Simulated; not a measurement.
# Molecular dynamics of C(110) slab, H on the bottom face (120 atoms)

How do the atoms of C(110) slab, H on the bottom face (120 atoms) move, and what local order do they keep?

Main program and level: unnamed code; Kohn-Sham DFT, PBE+D4, PAW (set soft_2), plane waves.

**1. Starting point**

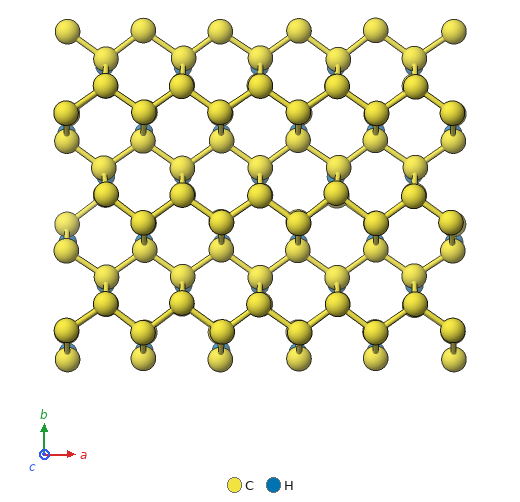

The starting structure, seen from above (carbon yellow, hydrogen blue). Some periodic images of atoms are drawn too.

The cell holds 120 atoms: 90 C and 30 H. Cell: a = 12.611 Å, b = 10.701 Å, c = 15.412 Å, α = 90.0°, β = 90.0°, γ = 90.0°. It derives from C (diamond-structure). Diamond-structure C (a = 3.567 Å), (110) slab of 3 atomic planes, 5 x 3 surface cells, H on the broken bonds of the bottom face, 12 Å of vacuum; displaced by a Gaussian of 0.02 Å. Regions: slab, 90 atoms (90 C); hydrogen, 30 atoms (30 H). Vacuum lies along c.

What the set-up can't give: The main run has no spin polarisation, so any moments at edges, vacancies or dangling bonds can't form in it. Sampling is at Γ alone, for a cell whose shortest periodic width is 11 Å.

**2. Single point at the start**

The forces at the start show how far the geometry lies from a minimum of this functional.

The input, input.yaml:

```yaml
crystal:
  lattice:
    - [12.61125, 0.0, 0.0]
    - [0.0, 10.701, 0.0]
    - [0.0, 0.0, 15.41223]
  atoms:
    - { symbol: C, position: [0.90047, 0.16544, 0.44672] }
    - { symbol: C, position: [0.99961, 0.08516, 0.44683] }
    - { symbol: C, position: [0.00217, 0.99974, 0.52846] }
    - { symbol: C, position: [0.89902, 0.25417, 0.52898] }
    - { symbol: C, position: [0.9023, 0.16843, 0.61108] }
    - { symbol: C, position: [0.99946, 0.08842, 0.61188] }
    - { symbol: C, position: [0.10217, 0.16836, 0.44729] }
    - { symbol: C, position: [0.20177, 0.08247, 0.44573] }
    - { symbol: C, position: [0.19832, 0.00317, 0.52955] }
    - { symbol: C, position: [0.10297, 0.25095, 0.53039] }
    - { symbol: C, position: [0.10086, 0.16945, 0.61153] }
    - { symbol: C, position: [0.1974, 0.08155, 0.60957] }
    - { symbol: C, position: [0.89936, 0.50099, 0.44588] }
    - { symbol: C, position: [0.00103, 0.41191, 0.4488] }
    - { symbol: C, position: [0.99908, 0.33135, 0.53105] }
    - { symbol: C, position: [0.9023, 0.58524, 0.53123] }
    - { symbol: C, position: [0.89824, 0.49744, 0.61184] }
    - { symbol: C, position: [0.99448, 0.41753, 0.61139] }
    - { symbol: C, position: [0.29832, 0.16978, 0.4444] }
    - { symbol: C, position: [0.39793, 0.08318, 0.44573] }
    - { symbol: C, position: [0.39746, 0.99951, 0.53037] }
    - { symbol: C, position: [0.30018, 0.2527, 0.5286] }
    - { symbol: C, position: [0.29795, 0.17216, 0.61147] }
    - { symbol: C, position: [0.40253, 0.08404, 0.61343] }
    - { symbol: C, position: [0.10051, 0.50141, 0.44924] }
    - { symbol: C, position: [0.20003, 0.41578, 0.44664] }
    - { symbol: C, position: [0.20192, 0.33337, 0.52923] }
    - { symbol: C, position: [0.0959, 0.58366, 0.53125] }
    - { symbol: C, position: [0.10223, 0.50351, 0.60902] }
    - { symbol: C, position: [0.19773, 0.41671, 0.61245] }
    - { symbol: C, position: [0.89993, 0.8341, 0.44847] }
    - { symbol: C, position: [0.00173, 0.74864, 0.44564] }
    - { symbol: C, position: [0.00058, 0.66582, 0.52814] }
    - { symbol: C, position: [0.89976, 0.91756, 0.52685] }
    - { symbol: C, position: [0.90307, 0.83128, 0.60976] }
    - { symbol: C, position: [0.99825, 0.75119, 0.61202] }
    - { symbol: C, position: [0.50085, 0.16823, 0.44517] }
    - { symbol: C, position: [0.59942, 0.08355, 0.44495] }
    - { symbol: C, position: [0.60111, 0.00214, 0.52933] }
    - { symbol: C, position: [0.50104, 0.24968, 0.52694] }
    - { symbol: C, position: [0.49747, 0.1673, 0.61055] }
    - { symbol: C, position: [0.60304, 0.08171, 0.61123] }
    - { symbol: C, position: [0.30126, 0.50241, 0.44862] }
    - { symbol: C, position: [0.39949, 0.42019, 0.44672] }
    - { symbol: C, position: [0.40021, 0.33452, 0.53012] }
    - { symbol: C, position: [0.29938, 0.58266, 0.53001] }
    - { symbol: C, position: [0.29885, 0.50138, 0.60932] }
    - { symbol: C, position: [0.40067, 0.41773, 0.61162] }
    - { symbol: C, position: [0.10075, 0.83396, 0.44595] }
    - { symbol: C, position: [0.20254, 0.75369, 0.44558] }
    - { symbol: C, position: [0.19735, 0.66656, 0.52795] }
    - { symbol: C, position: [0.10156, 0.9159, 0.53101] }
    - { symbol: C, position: [0.10041, 0.83482, 0.6099] }
    - { symbol: C, position: [0.19986, 0.75397, 0.6114] }
    - { symbol: C, position: [0.70143, 0.16876, 0.44657] }
    - { symbol: C, position: [0.79786, 0.08417, 0.44683] }
    - { symbol: C, position: [0.79965, 0.00362, 0.52924] }
    - { symbol: C, position: [0.69985, 0.24954, 0.52747] }
    - { symbol: C, position: [0.70107, 0.168, 0.61139] }
    - { symbol: C, position: [0.79978, 0.08185, 0.61066] }
    - { symbol: C, position: [0.50146, 0.50047, 0.44715] }
    - { symbol: C, position: [0.59941, 0.41932, 0.44799] }
    - { symbol: C, position: [0.5981, 0.33272, 0.53071] }
    - { symbol: C, position: [0.50098, 0.58435, 0.52786] }
    - { symbol: C, position: [0.50007, 0.49908, 0.60823] }
    - { symbol: C, position: [0.60022, 0.41509, 0.61142] }
    - { symbol: C, position: [0.29899, 0.83608, 0.44778] }
    - { symbol: C, position: [0.39848, 0.7496, 0.44545] }
    - { symbol: C, position: [0.40101, 0.66717, 0.52893] }
    - { symbol: C, position: [0.3026, 0.91836, 0.5303] }
    - { symbol: C, position: [0.29732, 0.83317, 0.60969] }
    - { symbol: C, position: [0.3967, 0.75379, 0.6107] }
    - { symbol: C, position: [0.69901, 0.49918, 0.44516] }
    - { symbol: C, position: [0.7999, 0.41513, 0.44634] }
    - { symbol: C, position: [0.80002, 0.33442, 0.5272] }
    - { symbol: C, position: [0.70383, 0.58506, 0.53124] }
    - { symbol: C, position: [0.69754, 0.50712, 0.6111] }
    - { symbol: C, position: [0.80123, 0.41478, 0.61117] }
    [... 36 atom lines left out ...]
    - { symbol: H, position: [0.69675, 0.55719, 0.39097] }
    - { symbol: H, position: [0.79844, 0.35767, 0.38845] }
    - { symbol: H, position: [0.49945, 0.89151, 0.38727] }
    - { symbol: H, position: [0.6, 0.69288, 0.39061] }
    - { symbol: H, position: [0.69696, 0.89142, 0.39001] }
    - { symbol: H, position: [0.79995, 0.69629, 0.38937] }
kpoints:
  mp_grid: { grid: [1, 1, 1] }
hamiltonian:
  xc: pbe
  dispersion: d4
scf:
  occupations: { method: gaussian, width: 0.025 }
output:
  forces: true
```

Run with:

```sh
$ dft run input.yaml --threads 4 --pin off --max-ram 8192MiB --backend cpu --events-out ev --progress --plain --runs-dir out
```

Numbers of over 12 decimals in the logs are rounded to 6 here.

Output:

```text
Engine: dft, aarch64-unknown-linux-gnu
Pseudopotentials: kind: paw
Pseudopotential: C, paw, valence charge 4, recommended cutoff 420 eV (normal), C.paw
Pseudopotential: H, paw, valence charge 1, recommended cutoff 420 eV (normal), H.paw
[... 5 lines on functional and potentials left out ...]
Crystal: 120 atoms, lattice volume = 2079.926 Å³
Basis set: ecut = 420 eV, 40631 PW (Γ), exchange–correlation on 180×144×216 points (8 copies of the dense FFT grid, shifted against one another)
Bands: 315, of which v1, the nominal top of the filled ones, is band 195 counted from 1 (194 counted from 0)
Symmetry: 1 space group operations
Space group: P1 (ITA 1), of the structure as read, at distance tolerance 1.3e-4 Å
k-points: 1
[... 5 lines on functional and potentials left out ...]
Initial density: superposition of atomic densities (neutral atoms: chi_scale 0, normalization atom), corrected by the library's trained network
Initial wavefunctions: pseudopotential atomic-orbital guess
Functional: x = pbe(κ = 0.804, μ = 0.219515), c = pbe(β = 0.066725)
SCF iter   1: F=—  HF=-23011.539904 eV  |F-HF|=—  |Δ(HF+E_count)|=         —  Δρ=9.00e-3  dr2=8.55e0  ethr=1.77e-3  ⟨swp⟩=8.0  Hψ=1770  notcnv=0  defer=74
preconditioner: auto → Resta (q_TF=auto, 2.064 Å⁻¹)  ε∞=2.2  [insulator: Δε(μ)=0.417 eV  Ē_g=14.591 eV  σ=0.025 eV  W_gap=1.00  n_scr=304 (ndim 8)  ℏωp=16.1 eV  f_vac=0.590  D(μ)=0.00/eV (n_scr^D=0)  ε∞_Penn≈2.2  vacuum switching on, ρ_ref=1.5e-2 e/Å³]
SCF iter   2: F=—  HF=-23010.378411 eV  |F-HF|=—  |Δ(HF+E_count)|=    1.16e0  Δρ=7.90e-3  dr2=3.56e0  ethr=1.77e-3  ⟨swp⟩=2.0  Hψ=430  notcnv=0  defer=116
SCF iter   3: F=—  HF=-23010.426152 eV  |F-HF|=—  |Δ(HF+E_count)|=   4.77e-2  Δρ=8.51e-3  dr2=5.39e0  ethr=9.12e-4  ⟨swp⟩=2.0  Hψ=361  notcnv=0  defer=34
automatic band count: iteration 3 solves 233 bands in place of 315: the levels show a gap, and the empty bands left out lie too high to hold charge; the band table lists the bands solved (type scf.n_extra_bands for more)
SCF iter   4: F=—  HF=-23010.073718 eV  |F-HF|=—  |Δ(HF+E_count)|=   3.52e-1  Δρ=3.36e-3  dr2=6.38e-1  ethr=9.12e-4  ⟨swp⟩=3.0  Hψ=217  notcnv=0  defer=34
SCF iter   5: F=—  HF=-23010.112913 eV  |F-HF|=—  |Δ(HF+E_count)|=   3.92e-2  Δρ=4.07e-3  dr2=9.52e-1  ethr=1.64e-4  ⟨swp⟩=3.0  Hψ=329  notcnv=0  defer=22
automatic band count: iteration 5 solves 226 bands in place of 233: the levels show a gap, and the empty bands left out lie too high to hold charge; the band table lists the bands solved (type scf.n_extra_bands for more)
SCF iter   6: F=—  HF=-23010.047558 eV  |F-HF|=—  |Δ(HF+E_count)|=   6.54e-2  Δρ=1.03e-3  dr2=5.09e-2  ethr=1.64e-4  ⟨swp⟩=5.0  Hψ=235  notcnv=0  defer=22
SCF iter   7: F=—  HF=-23010.044308 eV  |F-HF|=—  |Δ(HF+E_count)|=   3.25e-3  Δρ=4.29e-4  dr2=7.73e-3  ethr=1.31e-5  ⟨swp⟩=2.0  Hψ=305  notcnv=0  defer=23
SCF iter   8: F=—  HF=-23010.044107 eV  |F-HF|=—  |Δ(HF+E_count)|=   2.02e-4  Δρ=3.45e-4  dr2=5.63e-3  ethr=1.98e-6  ⟨swp⟩=2.0  Hψ=358  notcnv=0  defer=23
SCF iter   9: F=—  HF=-23010.043808 eV  |F-HF|=—  |Δ(HF+E_count)|=   2.99e-4  Δρ=1.55e-4  dr2=7.74e-4  ethr=1.44e-6  ⟨swp⟩=2.0  Hψ=220  notcnv=0  defer=23
SCF iter  10: F=—  HF=-23010.043875 eV  |F-HF|=—  |Δ(HF+E_count)|=   6.75e-5  Δρ=1.09e-4  dr2=5.91e-4  ethr=1.98e-7  ⟨swp⟩=2.0  Hψ=259  notcnv=0  defer=23
SCF iter  11: F=—  HF=-23010.043894 eV  |F-HF|=—  |Δ(HF+E_count)|=   1.90e-5  Δρ=6.47e-5  dr2=1.45e-4  ethr=1.51e-7  ⟨swp⟩=2.0  Hψ=221  notcnv=0  defer=23
SCF iter  12: F=—  HF=-23010.043904 eV  |F-HF|=—  |Δ(HF+E_count)|=   9.67e-6  Δρ=3.85e-5  dr2=2.59e-5  ethr=3.71e-8  ⟨swp⟩=2.0  Hψ=216  notcnv=0  defer=23
SCF iter  13: F=—  HF=-23010.046124 eV  |F-HF|=—  |Δ(HF+E_count)|=   2.22e-3  Δρ=2.46e-5  dr2=1.85e-5  ethr=6.63e-9  ⟨swp⟩=3.0  Hψ=457  notcnv=0  defer=23
SCF iter  14: F=—  HF=-23010.046127 eV  |F-HF|=—  |Δ(HF+E_count)|=   3.02e-6  Δρ=1.17e-5  dr2=3.02e-6  ethr=4.74e-9  ⟨swp⟩=2.0  Hψ=235  notcnv=0  defer=23
SCF iter  15: F=—  HF=-23010.046128 eV  |F-HF|=—  |Δ(HF+E_count)|=   1.08e-6  Δρ=6.87e-6  dr2=1.62e-6  ethr=7.75e-10  ⟨swp⟩=2.0  Hψ=264  notcnv=0  defer=23
SCF iter  16: F=—  HF=-23010.046128 eV  |F-HF|=—  |Δ(HF+E_count)|=   2.59e-7  Δρ=4.15e-6  dr2=6.95e-7  ethr=4.15e-10  ⟨swp⟩=2.0  Hψ=265  notcnv=0  defer=23
SCF iter  17: F=—  HF=-23010.046128 eV  |F-HF|=—  |Δ(HF+E_count)|=   1.07e-7  Δρ=2.57e-6  dr2=2.22e-7  ethr=1.78e-10  ⟨swp⟩=2.0  Hψ=322  notcnv=0  defer=23
SCF iter  18: F=-23010.046128 eV  HF=-23010.046128 eV  |F-HF|=1.08e-8  |Δ(HF+E_count)|=   3.86e-8  Δρ=1.61e-6  dr2=7.56e-8  ethr=2.56e-11  ⟨swp⟩=4.0  Hψ=636  notcnv=0
SCF 1 converged in 18 iterations: F = -23010.046128 eV  dr2 = 7.56e-8
  greatest PAW one-centre occupation: 0.658 electrons in one spin orbital (limit 2), on the C atom at site 7 (counted from 0), in its partial waves of l = 0
SCF converged after 18 iterations
Free energy (F): -23010.046128 eV
Harris-Foulkes:  -23010.046128 eV  (|F-HF|=1.08e-8)
Internal energy: -23010.046128 eV  (E = F + TS)
E sigma→0 (E₀):  -23010.046128 eV
Fermi energy:    0.336314 eV
--- Per-component energies (eV) ---
  E_band       = -3178.880549
  E_kinetic    = 8530.269146
  E_local      = -146058.214438  (includes V_loc(G=0)·N_el)
  E_nonlocal   = 2452.570137
  E_hartree    = 69097.258239
  E_xc         = -4583.349278
  E_vxc        = -5693.943298  (∫ρ·V_xc dr)
  E_paw        = -8933.923821  (= ΣΔE_a)
  E_vpaw       = -604.060927  (= ΣTr[D̂ρ^β])
  E_aug_tail   = -0.041415  (compensation charges beyond the density's cutoff)
  E_ewald      = 56499.807320
  E_disp       = -14.422018  (pairwise vdW)
  E_smearing   = -0.000000  (= −TS)
  E_closure    = 0.000000  (closes the sum)
  Σ components = -23010.046128   (vs F -23010.046128, Δ=0.00e0)
--- Forces (eV/Å), atoms counted from 1 ---
  atom   1  C     -0.56285751    -0.69108098     0.71853992
  atom   2  C      1.13021701     0.69953813     0.24118526
  atom   3  C     -0.96270557    -0.78331690     1.45126160
  atom   4  C      0.38761778    -0.86238505     0.97575133
  atom   5  C     -1.06519776    -4.49574584    -1.48704257
  atom   6  C      0.41252321     3.76298237    -1.83141473
  atom   7  C     -0.68156670    -1.90202302     0.46011985
  atom   8  C     -0.99929572     4.07335542     2.98647465
  atom   9  C      1.39508543    -2.47171896     0.42643046
  atom  10  C     -0.89584300     1.04987895     0.72765430
  atom  11  C     -0.30496568    -4.99000637    -1.25495350
  atom  12  C      0.78764944     5.85194329    -0.33124238
  atom  13  C      0.51354445    -1.82323393     0.82869726
  atom  14  C     -0.35648505     4.11340683     0.66681170
[...]
atom 119  H      0.09148471     0.79336123    -1.49100535
  atom 120  H      0.12934751    -1.21940362    -1.58510919
  max |Σ_I F_I| component: 8.47e-4 eV/Å
```

It took 36 s on 4 threads of Arm Neoverse N1, shared host; peak memory 2.1 GiB; 2.3 min of CPU time.

Reading the cycles: dr2 is the Hartree energy of the density residual (eV), the measure of convergence; HF is the Harris–Foulkes estimate of the energy, which meets the free energy F at convergence.

The run gave:

```yaml
free_energy: -23010.0461 eV
free_energy_per_atom: -191.7504 eV/atom
scf_cycles: 18
r_m_s_force_component: 1.77 eV/Å
longest_force: 6.386 eV/Å
fermi_energy: 0.3363 eV
```

The r.m.s. force component of 1.8 eV/Å sets the starting point.

Neighbours are counted within 1.85 Å (C-C), 1.34 Å (C-H).

Length of the force by element and coordination:

```csv
element,coordination,atoms,mean length of the force (eV/Å),spread,least,most
C,all,90,3.19,1.39,0.578,6.39
C,3,30,4.74,0.725,3.39,6.39
C,4,60,2.41,0.902,0.578,5.15
H,all,30,0.951,0.684,0.143,3.15
```

[end of part 1 of 3]

[Logs are printed without paths, hosts, clocks, repeated set-up lines and the standing remarks that a program may print on its own settings, such as how far it seeks lower states.]

[Hosts, paths, dates, database ids (printed as entryN), source tags and the programs' standing remarks are cut or masked in the printed files.]
